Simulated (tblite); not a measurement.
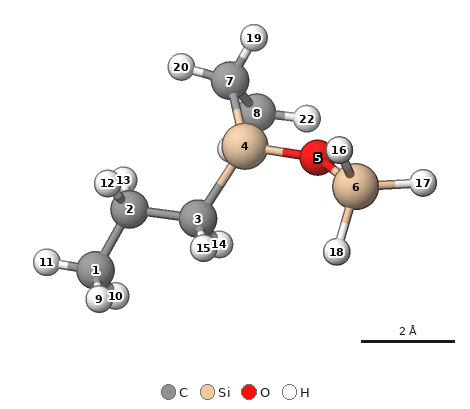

The starting structure (ball-and-stick view, seen at a tilt; atoms are numbered from 1 in the order of the input).

# Run report: C5H14OSi2, geometry relaxation

- system: C5H14OSi2
- method: GFN2-xTB geometry optimisation, gas phase (tblite 0.8.0)

It belongs to a series of runs on one base structure; here: constitutional isomer.

## Input file
```
{"job": {"kind": "relax", "xc": "GFN2-xTB", "basis": "xTB"}, "charge": 0, "multiplicity": 1}
C      2.384000    -0.040800    -2.455400
C      1.708900    -0.480500    -1.169400
C      0.466500     0.334200    -0.858800
Si    -0.441300    -0.099900     0.733300
O     -1.694700     0.907600     1.135500
Si    -1.933400     2.485200     1.571900
C     -0.600500    -1.804700     1.182000
C     -1.534300    -2.005500     0.079500
H      2.681500     1.009800    -2.397700
H      1.690900    -0.157900    -3.299400
H      3.267100    -0.639300    -2.651200
H      2.430800    -0.390800    -0.336800
H      1.457800    -1.548400    -1.228800
H     -0.248300     0.236700    -1.694400
H      0.724700     1.407700    -0.804800
H     -1.184800     2.752500     2.840700
H     -3.372200     2.744900     1.786000
H     -1.406800     3.370500     0.509900
H     -1.010200    -1.994800     2.187200
H      0.318000    -2.402700     1.145200
H     -1.163900    -2.050400    -0.935300
H     -2.550100    -1.614000     0.156500
```

The first line tells a small driver script what to run in tblite; the rest is the geometry in Å.

Run on 1 CPU thread, shared host.

Run as:
```bash
OMP_NUM_THREADS=1 python <driver script> task.json out
```

## What the program printed
```
step      E/eV     max force
  0    -689.69317    4.400
  1    -689.92846    1.439
  2    -690.00523    1.278
  3    -690.17960    1.613
  4    -690.36568    2.235
  5    -690.40848    2.709
  6    -690.74273    1.904
  7    -690.93275    1.463
  8    -691.00693    0.960
  9    -691.05398    0.480
 10    -691.08679    0.463
 11    -691.11435    0.499
 12    -691.13998    0.480
 13    -691.17110    0.427
 14    -691.20721    0.465
 15    -691.23946    0.435
 16    -691.26254    0.381
 17    -691.27890    0.267
 18    -691.28986    0.264
 19    -691.29979    0.262
 20    -691.30857    0.232
 21    -691.31435    0.180
 22    -691.31848    0.151
 23    -691.32206    0.138
 24    -691.32496    0.109
 25    -691.32733    0.097
 26    -691.32931    0.093
 27    -691.33105    0.080
 28    -691.33271    0.095
 29    -691.33438    0.087
 30    -691.33601    0.104
 31    -691.33754    0.105
 32    -691.33904    0.088
 33    -691.34080    0.094
 34    -691.34306    0.123
 35    -691.34561    0.129
 36    -691.34766    0.116
 37    -691.34884    0.068
 38    -691.34965    0.064
 39    -691.35058    0.062
 40    -691.35168    0.084
 41    -691.35289    0.080
 42    -691.35419    0.076
 43    -691.35565    0.092
 44    -691.35713    0.084
 45    -691.35829    0.077
 46    -691.35904    0.048
 47    -691.35969    0.067
 48    -691.36056    0.079
 49    -691.36167    0.082
 50    -691.36276    0.080
 51    -691.36363    0.061
 52    -691.36439    0.074
 53    -691.36516    0.063
 54    -691.36587    0.048
 55    -691.36634    0.043
 56    -691.36666    0.037
 57    -691.36701    0.044
 58    -691.36757    0.058
 59    -691.36835    0.085
 60    -691.36926    0.095
 61    -691.37019    0.083
 62    -691.37111    0.062
 63    -691.37206    0.068
 64    -691.37318    0.093
 65    -691.37444    0.092
 66    -691.37558    0.105
 67    -691.37655    0.072
 68    -691.37730    0.055
 69    -691.37799    0.060
 70    -691.37848    0.071
 71    -691.37912    0.066
 72    -691.37970    0.062
 73    -691.38030    0.047
 74    -691.38091    0.062
 75    -691.38157    0.066
 76    -691.38226    0.054
 77    -691.38302    0.073
 78    -691.38376    0.079
 79    -691.38472    0.071
 80    -691.38573    0.069
 81    -691.38630    0.055
 82    -691.38720    0.051
 83    -691.38806    0.052
 84    -691.38901    0.063
 85    -691.38976    0.056
 86    -691.39034    0.057
 87    -691.39076    0.060
 88    -691.39114    0.056
 89    -691.39155    0.045
 90    -691.39204    0.028
 91    -691.39225    0.035
 92    -691.39247    0.024
 93    -691.39260    0.023
 94    -691.39276    0.030
 95    -691.39295    0.037
 96    -691.39317    0.034
 97    -691.39339    0.026
 98    -691.39359    0.027
 99    -691.39381    0.035
100    -691.39411    0.040
101    -691.39446    0.043
102    -691.39485    0.086
103    -691.39541    0.044
104    -691.39638    0.053
105    -691.39705    0.058
106    -691.39793    0.062
107    -691.39902    0.081
108    -691.39954    0.143
109    -691.40117    0.093
110    -691.40259    0.094
111    -691.40351    0.144
112    -691.40451    0.064
113    -691.40550    0.066
114    -691.40672    0.067
115    -691.40791    0.081
116    -691.40860    0.067
117    -691.40919    0.059
118    -691.40972    0.056
119    -691.41051    0.057
120    -691.41114    0.057
121    -691.41166    0.063
122    -691.41223    0.051
123    -691.41290    0.051
124    -691.41333    0.054
125    -691.41404    0.060
126    -691.41464    0.053
127    -691.41545    0.061
128    -691.41649    0.084
129    -691.41772    0.074
130    -691.41878    0.055
131    -691.41960    0.048
132    -691.42027    0.065
133    -691.42095    0.062
134    -691.42164    0.065
135    -691.42236    0.059
136    -691.42307    0.053
137    -691.42379    0.065
138    -691.42456    0.069
139    -691.42514    0.055
140    -691.42555    0.049
141    -691.42588    0.040
142    -691.42619    0.038
143    -691.42643    0.032
144    -691.42661    0.034
145    -691.42679    0.041
146    -691.42706    0.050
147    -691.42759    0.053
148    -691.42865    0.074
149    -691.42955    0.085
150    -691.43061    0.066
151    -691.43152    0.060
152    -691.43240    0.059
153    -691.43314    0.058
154    -691.43384    0.103
155    -691.43455    0.058
156    -691.43543    0.051
157    -691.43585    0.067
158    -691.43643    0.069
159    -691.43677    0.047
160    -691.43702    0.032
161    -691.43721    0.025
162    -691.43738    0.021
163    -691.43749    0.020
164    -691.43758    0.021
165    -691.43767    0.017
166    -691.43775    0.016
167    -691.43780    0.017
168    -691.43785    0.015
169    -691.43789    0.012
170    -691.43794    0.015
171    -691.43800    0.017
172    -691.43807    0.018
173    -691.43813    0.017
174    -691.43820    0.015
175    -691.43828    0.016
176    -691.43837    0.016
177    -691.43847    0.018
178    -691.43856    0.019
179    -691.43864    0.017
180    -691.43870    0.012
181    -691.43874    0.012
182    -691.43878    0.012
183    -691.43881    0.008
```

## Trajectory as extended XYZ (Å, eV, eV/Å), 5 of the 184 frames kept, from step=0 to step=183
```
22
Properties=species:S:1:pos:R:3:forces:R:3 step=0 energy=-689.69317
C     2.3840   -0.0408   -2.4554   -0.2710   0.1730  -0.3410
C     1.7089   -0.4805   -1.1694    0.4000  -0.3610   0.6040
C     0.4665    0.3342   -0.8588   -0.3630   0.8310  -0.5170
Si   -0.4413   -0.0999    0.7333   -0.0790   2.7430  -0.6210
O    -1.6947    0.9076    1.1355    0.2410   0.6930   0.1050
Si   -1.9334    2.4852    1.5719    0.1300   0.0270   0.2520
C    -0.6005   -1.8047    1.1820    0.0760  -3.8170   2.1880
C    -1.5343   -2.0055    0.0795   -0.4240   1.2720  -0.6500
H     2.6815    1.0098   -2.3977   -0.0620  -0.1720  -0.0100
H     1.6909   -0.1579   -3.2994    0.2300   0.0650   0.1900
H     3.2671   -0.6393   -2.6512    0.0610  -0.0400  -0.0180
H     2.4308   -0.3908   -0.3368   -0.2440   0.0520  -0.2340
H     1.4578   -1.5484   -1.2288   -0.0590   0.2070  -0.0760
H    -0.2483    0.2367   -1.6944    0.3200   0.1280   0.0830
H     0.7247    1.4077   -0.8048    0.0170  -0.3630  -0.1430
H    -1.1848    2.7525    2.8407   -0.2300  -0.1830  -0.4880
H    -3.3722    2.7449    1.7860    0.3130  -0.3580  -0.1450
H    -1.4068    3.3705    0.5099   -0.0770  -0.2750   0.1510
H    -1.0102   -1.9948    2.1872   -0.1330   0.1030  -0.4270
H     0.3180   -2.4027    1.1452   -0.2140   0.1950  -0.3010
H    -1.1639   -2.0504   -0.9353    0.0000  -0.4300   0.2330
H    -2.5501   -1.6140    0.1565    0.3680  -0.4900   0.1650
22
Properties=species:S:1:pos:R:3:forces:R:3 step=46 energy=-691.35904
C     2.4678   -0.0383   -2.4576    0.0060   0.0120  -0.0330
C     1.6803   -0.4301   -1.2128    0.0230  -0.0310  -0.0290
C     0.4933    0.4956   -0.9546    0.0180  -0.0180  -0.0250
Si   -0.7199   -0.1884    0.3252    0.0100  -0.0020   0.0010
O    -1.4992    1.0058    1.1043   -0.0100   0.0040  -0.0230
Si   -1.9021    2.4972    1.5904    0.0080   0.0090  -0.0100
C    -0.5553   -1.8143    1.2484   -0.0130  -0.0050   0.0140
C    -1.6454   -1.8101    0.1340   -0.0180   0.0070  -0.0070
H     2.7997    0.9959   -2.4039   -0.0020   0.0190   0.0430
H     1.8512   -0.1526   -3.3461   -0.0290   0.0300  -0.0220
H     3.3434   -0.6735   -2.5735    0.0040   0.0000   0.0220
H     2.3424   -0.4214   -0.3453   -0.0210  -0.0060   0.0160
H     1.3185   -1.4510   -1.3403   -0.0010  -0.0390   0.0130
H    -0.0371    0.6577   -1.8942   -0.0090  -0.0040  -0.0300
H     0.8462    1.4753   -0.6301    0.0340  -0.0110   0.0020
H    -1.1791    2.7325    2.8376   -0.0320   0.0020   0.0300
H    -3.3542    2.4768    1.7262   -0.0050  -0.0120   0.0390
H    -1.4765    3.4466    0.5620    0.0100   0.0190  -0.0280
H    -0.9364   -1.9144    2.2548    0.0090  -0.0010   0.0040
H     0.2769   -2.4842    1.0797   -0.0170   0.0270  -0.0110
H    -1.4627   -2.4793   -0.6953    0.0300   0.0170   0.0030
H    -2.6623   -1.9065    0.4865    0.0030  -0.0150   0.0300
22
Properties=species:S:1:pos:R:3:forces:R:3 step=92 energy=-691.39247
C     2.6022   -0.0240   -2.4125   -0.0090   0.0020   0.0020
C     1.5884   -0.5797   -1.4183   -0.0080  -0.0010   0.0030
C     0.4949    0.4354   -1.0977   -0.0040   0.0030  -0.0060
Si   -0.7240   -0.1415    0.2297    0.0050   0.0130  -0.0060
O    -1.4997    1.1461    0.8436   -0.0010   0.0100  -0.0060
Si   -2.0102    2.4693    1.6253   -0.0100  -0.0130  -0.0110
C    -0.5015   -1.6461    1.3319   -0.0060   0.0170  -0.0160
C    -1.6327   -1.7838    0.2679    0.0050   0.0080  -0.0010
H     3.0729    0.8711   -2.0104    0.0050  -0.0030  -0.0100
H     2.1190    0.2375   -3.3522   -0.0070  -0.0090   0.0190
H     3.3794   -0.7571   -2.6178   -0.0090   0.0040  -0.0060
H     2.1049   -0.8584   -0.4980    0.0050  -0.0110  -0.0090
H     1.1334   -1.4828   -1.8293    0.0050  -0.0050   0.0190
H    -0.0469    0.6738   -2.0149    0.0070   0.0200   0.0060
H     0.9533    1.3674   -0.7600    0.0080  -0.0220  -0.0010
H    -1.2765    2.5631    2.8861    0.0090   0.0000  -0.0030
H    -3.4434    2.2866    1.8368   -0.0040  -0.0070  -0.0050
H    -1.7151    3.5952    0.7383   -0.0050  -0.0030   0.0190
H    -0.8394   -1.6349    2.3583   -0.0020  -0.0090   0.0090
H     0.3298   -2.3244    1.2023    0.0110   0.0050   0.0060
H    -1.4665   -2.5411   -0.4851    0.0110  -0.0030  -0.0010
H    -2.6328   -1.8522    0.6716   -0.0070   0.0040  -0.0020
22
Properties=species:S:1:pos:R:3:forces:R:3 step=137 energy=-691.42379
C     2.6064   -0.2336   -2.5219   -0.0240   0.0280  -0.0440
C     1.5384   -0.6497   -1.5174   -0.0100   0.0220   0.0230
C     0.6909    0.5343   -1.0639   -0.0180  -0.0010   0.0410
Si   -0.6478    0.0481    0.1800    0.0190   0.0000   0.0140
O    -1.4786    1.3797    0.6079    0.0440   0.0140   0.0100
Si   -2.2344    2.3035    1.7099    0.0050  -0.0060  -0.0040
C    -0.4897   -1.3571    1.4177   -0.0110  -0.0010  -0.0020
C    -1.4951   -1.6277    0.2586   -0.0190   0.0070  -0.0460
H     3.2784    0.5054   -2.0866   -0.0280  -0.0580  -0.0100
H     2.1485    0.2038   -3.4078   -0.0020   0.0020   0.0240
H     3.1897   -1.0967   -2.8341    0.0390   0.0150   0.0120
H     2.0195   -1.1025   -0.6493    0.0020  -0.0160   0.0160
H     0.8920   -1.4057   -1.9654    0.0040  -0.0080  -0.0180
H     0.2251    1.0000   -1.9335    0.0040   0.0060  -0.0090
H     1.3404    1.2903   -0.6180   -0.0190   0.0000  -0.0110
H    -1.4776    2.2546    2.9618   -0.0310  -0.0070  -0.0210
H    -3.5861    1.7741    1.8742    0.0050  -0.0120   0.0110
H    -2.2182    3.6352    1.1114    0.0010  -0.0100  -0.0130
H    -0.9394   -1.2804    2.3987    0.0050   0.0070  -0.0120
H     0.3734   -2.0071    1.4393   -0.0010  -0.0180  -0.0120
H    -1.2149   -2.4237   -0.4183    0.0180   0.0130   0.0240
H    -2.5313   -1.7254    0.5524    0.0160   0.0240   0.0270
22
Properties=species:S:1:pos:R:3:forces:R:3 step=183 energy=-691.43881
C     2.5992   -0.2887   -2.5739    0.0050  -0.0040   0.0020
C     1.5477   -0.6662   -1.5370    0.0010   0.0000  -0.0020
C     0.7789    0.5541   -1.0433   -0.0020   0.0060  -0.0020
Si   -0.5360    0.1191    0.2382   -0.0070   0.0000  -0.0020
O    -1.2604    1.4952    0.7155   -0.0010  -0.0010   0.0010
Si   -2.3151    2.2252    1.7133    0.0020  -0.0070  -0.0030
C    -0.4562   -1.3309    1.4298    0.0020  -0.0020  -0.0030
C    -1.5108   -1.4862    0.2928    0.0020   0.0060   0.0020
H     3.3166    0.4114   -2.1510    0.0030   0.0010   0.0030
H     2.1329    0.1811   -3.4373   -0.0070   0.0000  -0.0010
H     3.1393   -1.1700   -2.9129   -0.0020  -0.0010   0.0000
H     2.0329   -1.1561   -0.6911    0.0020   0.0000   0.0010
H     0.8493   -1.3823   -1.9731   -0.0010  -0.0030  -0.0040
H     0.3084    1.0510   -1.8933   -0.0030   0.0010   0.0030
H     1.4787    1.2734   -0.6152    0.0030   0.0010   0.0030
H    -1.7194    2.2590    3.0477   -0.0010   0.0020   0.0010
H    -3.5640    1.4657    1.7204    0.0030   0.0050  -0.0020
H    -2.4593    3.5489    1.1175   -0.0020   0.0000   0.0000
H    -0.8675   -1.2507    2.4268    0.0000   0.0010  -0.0010
H     0.3541   -2.0456    1.4014   -0.0020  -0.0040  -0.0010
H    -1.3192   -2.2918   -0.4022    0.0010   0.0030   0.0060
H    -2.5406   -1.4961    0.6226    0.0030  -0.0040  -0.0020
```

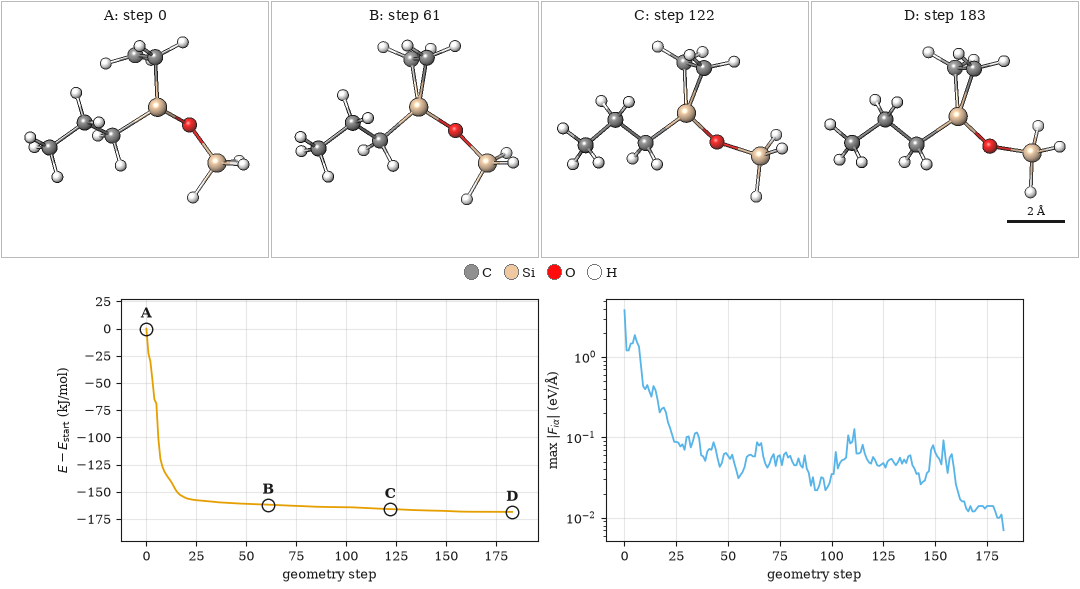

Frames of the relaxation (ball-and-stick view, seen at a tilt) above the curves, on which the letters mark them (steps are counted from 0).

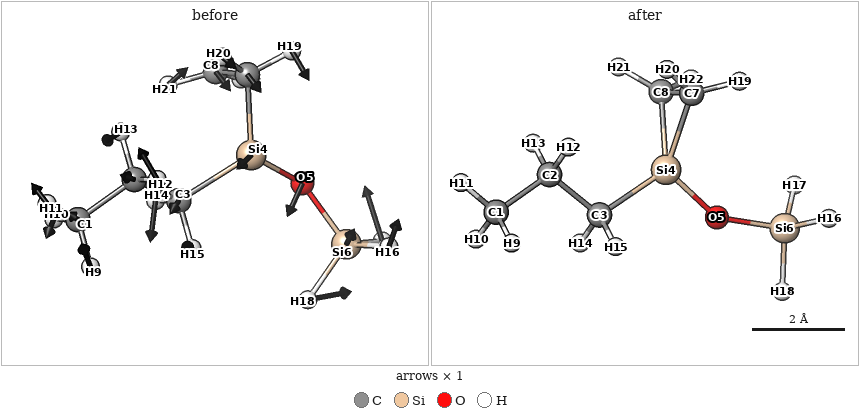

Before (left) and after (right) the relaxation, at one scale (ball-and-stick view, seen at a tilt). The black arrows give the displacements, at true length. Over 183 geometry steps the energy falls by 168.4 kJ/mol. The largest force component goes from 3.8 to 0.007 eV/Å. The atom that moves furthest after the best rigid fit is H17 (1.29 Å). By element the largest moves are H 1.29 Å, O 0.84 Å, C 0.56 Å, Si 0.55 Å. Among the contacts that change: Si4–C8 2.292 → 1.879 Å, Si4–C7 1.770 → 1.879 Å, C7–C8 1.459 → 1.559 Å, Si6–H16 1.497 → 1.462 Å. Among the angles that change: Si4–C7–C8 89.9° → 65.5°, Si4–O5–Si6 138.8° → 148.1°, C3–Si4–O5 115.4° → 108.3°. (Atoms are counted from 1 in the order of the input.)

## Results in brief

- outcome: converged
- total energy: −691.4388 eV
- wall time: 3.1 s
- peak memory: 0.18 GiB

Hardware: one thread of Arm Neoverse N1. The machine was shared with other jobs.
